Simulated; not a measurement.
# Wannier-function calculation of BeI$_{2}$

- system: BeI$_{2}$ (R3m, 3 atoms in the cell)
- method: maximally localised Wannier functions of HSE06 bands, plane waves, PAW (unnamed code)

The structure was built on a prototype by a generator. The run did not end well. The geometry comes from this level: r2scan-rvv10. It belongs to a series of runs on one base structure; here: anion p.

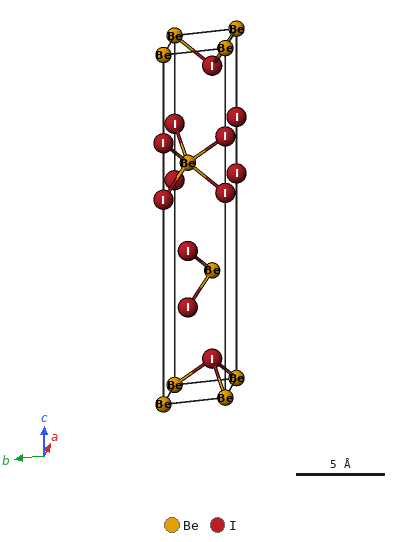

Fig. 1: The structure as given in the input (ball-and-stick view of the cell 3 times as large as that of the calculation, set on its symmetry axes, seen at an oblique angle). An atom can appear more than once, as a periodic image. Near neighbours in the periodic cell (some may lie outside the picture): Be has 6 I at 2.77 Å; I has 3 Be at 2.77 Å.

## What the run reported

- outcome: stopped at the time limit
- space group (tolerance 0.01 Å): R3m (160)
- hardware: 4 threads of Arm Neoverse V2, 24 GiB of memory available, shared host
- wall time: 8 min (CPU time 31 min)
- peak memory: 3 GiB

The run was cut off by its time limit, so the output is incomplete.

## Input file
```yaml
crystal:
  lattice:
    - [1.8923738945, 1.0925625774, 7.0032197356]
    - [-1.8923738945, 1.0925625774, 7.0032197356]
    - [0.0, -2.1851251548, 7.0032197356]
  atoms:
    - { symbol: Be, position: [6.6446e-06, 6.6446e-06, 6.6446e-06] }
    - { symbol: I, position: [0.414111936, 0.414111936, 0.414111936] }
    - { symbol: I, position: [0.2525480858, 0.2525480858, 0.2525480858] }
kpoints:
  mp_grid: { grid: [6, 6, 6] }
  band_path:
    path:
      - [0.0, 0.0, 0.0]
      - [-0.5, -0.5, -0.5]
      - [-0.5, -0.1828924576, -0.8171075424]
      - [-0.1828924576, 0.1828924576, -0.5]
      - [0.0, 0.0, -0.5]
      - [0.0, 0.3414462288, -0.3414462288]
      - [-0.3414462288, 0.0, -0.6585537712]
      - [-0.5, 0.0, -0.5]
      - [0.148438, 0.148438, -0.367188]
    npoints: 1
hamiltonian:
  xc: hse06
scf:
  occupations: { method: fixed }
  n_extra_bands: 6
output:
  forces: false
  stress: false
  eigenvalues: true
  wannier:
    kmesh: [6, 6, 6]
    projections: [{ species: I, l: p, shell: 5 }]
    minimise: true
    write_hr: true
    conv_tol: 1.0e-08
    max_iter: 3000
  write_density: true
  write_potential: true
  elf: true
  volumetric_format: npy
```

Launched with:
```bash
dft run input.yaml --threads 4 --pin off --max-ram 3686MiB --backend cpu --events-out ev --progress --plain --runs-dir out
```

## What the program printed
```
basis.fft_grid_basis auto: the FFT boxes are laid along the combinations [[1, -1, 0], [0, 1, 0], [0, -1, 1]] of the cell's own vectors, 3.785, 7.336 and 3.785 Å long. The dense box has 27×50×27 points. Along the cell's own vectors, as sized, it would have 50×50×50, 3.43 times as many. Of the 6 symmetry operations that the crystal satisfies within crystal.symmetry.tolerance (time reversal apart; of a slab, those that keep its plane) the dense box along the cell's own vectors carries 6, and the one as laid loses 4 of those. basis.fft_grid_basis: typed keeps the cell's own vectors: state it where this run's energies or levels are differenced outside the engine with another run's, or held beside a run that keeps those vectors. Those combinations have planes normal to reciprocal vector 3, as the cell's own vectors have. Each planar average written beside output.write_density, output.write_potential has a row for each plane of the box: 27. The volumetric files lie along those combinations, not along the cell's own vectors: a cube or XSF file states them, and fields.json those of NumPy files.
scf.n_extra_bands = 6 over 18 filled bands (N_el = 36.0): the run solves 24 bands
Engine: dft, aarch64-unknown-linux-gnu
Pseudopotentials: kind: paw
Pseudopotential: Be, paw, valence charge 2, recommended cutoff 420 eV (normal), Be.paw
Pseudopotential: I, paw, valence charge 17, recommended cutoff 420 eV (normal), I.paw
Functional definition: HSE06
  parameter a = 0.25
  parameter omega = 0.11/bohr
  exchange = pbe_x - a*pbe_x_sr(omega) + a*exact_x_sr(omega)
  correlation = pbe_c
davidson cushion auto → on  (no smearing: the cushion is to keep the highest requested band from converging to the state above it; pin scf.eigensolver.cushion to override)
Crystal: 3 atoms, lattice volume = 86.876 Å³
Basis set: ecut = 420 eV, 1709 PW (Γ), FFT grids on a1−a2, a2, −a2+a3
Bands: 24, of which v1, the nominal top of the filled ones, is band 18 counted from 1 (17 counted from 0)
Symmetry: 6 space group operations
Space group: R3m (ITA 160), of the structure as read, at distance tolerance 4.4e-5 Å
k-points: 32 of 216 (time reversal used)
Non-local potential: Be, projectors of the file, l = 0: 2, l = 1: 2, l = 2: 1
Non-local potential: I, projectors of the file, l = 0: 2, l = 1: 2, l = 2: 2, l = 3: 2
PAW form: soft (Blöchl's): semilocal exchange-correlation on the pseudo side does not see the compensation charge
PAW frozen core: Be, regenerated for the run's functional, and the local potential with it (the file was generated under x = pbe(κ = 0.804, μ = 0.2195149727645171), c = pbe(β = 0.06672455060314922))
PAW frozen core: I, regenerated for the run's functional, and the local potential with it (the file was generated under x = pbe(κ = 0.804, μ = 0.2195149727645171), c = pbe(β = 0.06672455060314922))
PAW one-centre angular grid: Be, 110 points (default); XC on 64 Gauss nodes
PAW one-centre angular grid: I, 590 points (default); XC on 96 Gauss nodes
Initial density: superposition of atomic densities (neutral atoms: chi_scale 0, normalization atom), corrected by the library's trained network
Initial wavefunctions: pseudopotential atomic-orbital guess
Functional: x = pbe(κ = 0.804, μ = 0.2195149727645171), c = pbe(β = 0.06672455060314922), warm-up for x = pbe(κ = 0.804, μ = 0.2195149727645171) + 0.25 (exact − pbe) at short range (hse, ω = 0.20786987370883472 Å⁻¹), c = pbe(β = 0.06672455060314922); HSE06 as pw.x's `hse` composes it (authors' and Libxc's form: `xc: wpbeh`)
SCF iter   1: F=—  HF=-15118.610783 eV  |F-HF|=—  |Δ(HF+E_count)|=         —  Δρ=1.51e-3  dr2=2.56e-3  ethr=1.77e-3  ⟨swp⟩=10.0  Hψ=3742  notcnv=0
preconditioner: auto → none  [insulator: Δε(μ)=1.376 eV  Ē_g=10.187 eV  n_scr=22 (ndim 8)  ℏωp=15.9 eV  f_vac=0.036]
SCF iter   2: F=—  HF=-15118.611747 eV  |F-HF|=—  |Δ(HF+E_count)|=   9.64e-4  Δρ=9.56e-4  dr2=1.72e-3  ethr=7.10e-6  ⟨swp⟩=5.0  Hψ=2702  notcnv=0  defer=4
SCF iter   3: F=—  HF=-15118.611599 eV  |F-HF|=—  |Δ(HF+E_count)|=   1.48e-4  Δρ=5.37e-4  dr2=2.18e-4  ethr=4.76e-6  ⟨swp⟩=3.7  Hψ=1981  notcnv=0  defer=1
iter 4 solved again at ethr=6.05e-8 eV; its pass at ethr=6.07e-7 eV (dr2=2.18e-5 eV) is discarded
SCF iter   4: F=-15118.611794 eV  HF=-15118.611754 eV  |F-HF|=3.95e-5  |Δ(HF+E_count)|=   1.55e-4  Δρ=2.24e-4  dr2=2.20e-5  ethr=6.05e-8  ⟨swp⟩=2.6  Hψ=3766  notcnv=0  defer=3
SCF 1 stopped early in 4 iterations: F = -15118.611794 eV  dr2 = 2.20e-5
  greatest PAW one-centre occupation: 0.999 electrons in one spin orbital (limit 2), on the I atom at site 2 (counted from 0), in its partial waves of l = 2
Initial density: handed on by an earlier stage of this run
Initial wavefunctions: those handed on with the density
Functional: x = pbe(κ = 0.804, μ = 0.2195149727645171) + 0.25 (exact − pbe) at short range (hse, ω = 0.20786987370883472 Å⁻¹), c = pbe(β = 0.06672455060314922); HSE06 as pw.x's `hse` composes it (authors' and Libxc's form: `xc: wpbeh`)
Exchange kernel: α = 0.2500, screened, ω = 0.2079 Å⁻¹, Wigner–Seitz truncation, v(0) = 1046.6006 eV·Å³, q-mesh 6×6×6, nearest image of the exchange supercell L = 22.71 Å, pair-density grid 24×48×24, without the augmentation charges, whose exchange is taken in its separable form by FFT convolution over the k-point mesh (the finest that the files' search goes to), smooth part of the exact exchange by density-matrix convolution
Frozen-core exchange: fock
SCF iter   1: F=—  HF=-15128.138973 eV  |F-HF|=—  |Δ(HF+E_count)|=         —  Δρ=3.55e-3  dr2=3.52e-2  ethr=6.11e-7  ⟨swp⟩=8.2  Hψ=4012  notcnv=0
preconditioner: auto → none  [insulator: Δε(μ)=2.145 eV  Ē_g=11.614 eV  n_scr=22 (ndim 8)  ℏωp=15.9 eV  f_vac=0.036]
SCF iter   2: F=—  HF=-15128.133357 eV  |F-HF|=—  |Δ(HF+E_count)|=   5.62e-3  Δρ=2.01e-3  dr2=2.02e-2  ethr=6.11e-7  ⟨swp⟩=5.8  Hψ=3543  notcnv=0  defer=1
SCF iter   3: F=—  HF=-15128.129513 eV  |F-HF|=—  |Δ(HF+E_count)|=   3.84e-3  Δρ=8.54e-4  dr2=1.58e-3  ethr=6.11e-7  ⟨swp⟩=5.0  Hψ=3319  notcnv=0
SCF iter   4: F=—  HF=-15128.134467 eV  |F-HF|=—  |Δ(HF+E_count)|=   4.95e-3  Δρ=5.96e-4  dr2=4.83e-4  ethr=6.11e-7  ⟨swp⟩=4.0  Hψ=2711  notcnv=0
SCF iter   5: F=—  HF=-15128.134345 eV  |F-HF|=—  |Δ(HF+E_count)|=   1.22e-4  Δρ=1.74e-4  dr2=2.27e-5  ethr=6.11e-7  ⟨swp⟩=3.9  Hψ=2026  notcnv=0
SCF iter   6: F=—  HF=-15128.134402 eV  |F-HF|=—  |Δ(HF+E_count)|=   5.71e-5  Δρ=6.38e-5  dr2=6.42e-6  ethr=4.63e-8  ⟨swp⟩=4.2  Hψ=2359  notcnv=0
SCF iter   7: F=-15128.134401 eV  HF=-15128.134401 eV  |F-HF|=1.37e-8  |Δ(HF+E_count)|=   1.08e-6  Δρ=1.13e-5  dr2=4.43e-7  ethr=1.68e-8  ⟨swp⟩=3.0  Hψ=1915  notcnv=0
SCF 2 stopped early in 7 iterations: F = -15128.134401 eV  dr2 = 4.43e-7
hybrid outer 1: dexx = +5.687e-3 eV, tail = 1.68e-5 eV
Exchange kernel: α = 0.2500, screened, ω = 0.2079 Å⁻¹, Wigner–Seitz truncation, v(0) = 1046.6006 eV·Å³, q-mesh 6×6×6, nearest image of the exchange supercell L = 22.71 Å, pair-density grid 24×48×24, without the augmentation charges, whose exchange is taken in its separable form by FFT convolution over the k-point mesh (the finest that the files' search goes to), smooth part of the exact exchange by density-matrix convolution
Frozen-core exchange: fock
SCF iter   1: F=—  HF=-15128.134362 eV  |F-HF|=—  |Δ(HF+E_count)|=         —  Δρ=2.65e-5  dr2=1.07e-6  ethr=2.34e-7  ⟨swp⟩=3.2  Hψ=1867  notcnv=0
preconditioner: auto → none  [insulator: Δε(μ)=2.090 eV  Ē_g=11.565 eV  n_scr=22 (ndim 8)  ℏωp=15.9 eV  f_vac=0.039]
iter 2 solved again at ethr=1.51e-10 eV; its pass at ethr=2.46e-9 eV (dr2=5.42e-8 eV) is discarded
SCF iter   2: F=—  HF=-15128.134362 eV  |F-HF|=—  |Δ(HF+E_count)|=   2.01e-7  Δρ=1.22e-5  dr2=1.09e-7  ethr=1.51e-10  ⟨swp⟩=3.0  Hψ=4236  notcnv=0
SCF iter   3: F=-15128.134362 eV  HF=-15128.134362 eV  |F-HF|=9.60e-9  |Δ(HF+E_count)|=   3.71e-7  Δρ=3.66e-6  dr2=1.32e-8  ethr=1.51e-10  ⟨swp⟩=4.6  Hψ=2499  notcnv=0  defer=6
SCF 3 converged in 3 iterations: F = -15128.134362 eV  dr2 = 1.32e-8
```

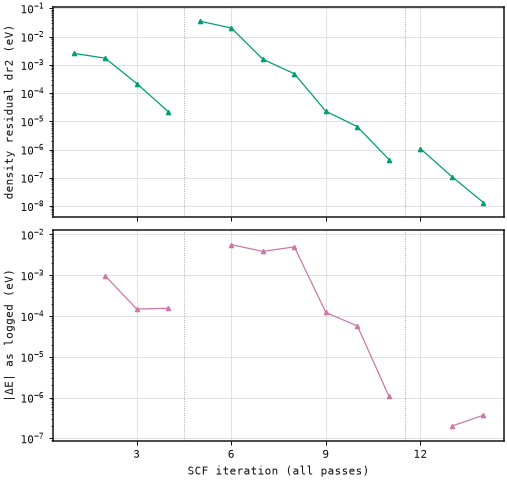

Fig. 2: Convergence of the self-consistent field: density residual dr2 and size of the energy change against the SCF iteration. The run starts with a semilocal functional; after that each stretch between dotted lines is one SCF of the hybrid functional between two exact rebuilds of the exchange operator by the outer loop. Early passes are stopped at a loose threshold. The passes take 4, 7 and 3 iterations.

```
hybrid outer 2: dexx = +2.502e-7 eV, tail = 3.66e-8 eV, Δε = 3.10e-3 eV (about 2.05e-4 eV left of the loop's levels)
the search or the solves at the SCF's close seem to have found levels that the self-consistency loop had missed (the run counts 1). By its estimate they hold under 1e-12 electrons; where the run keeps them, the occupations were computed again with them
NSCF: frozen V_eff on 9 k-points
NSCF: frozen V_eff on 34 k-points
```
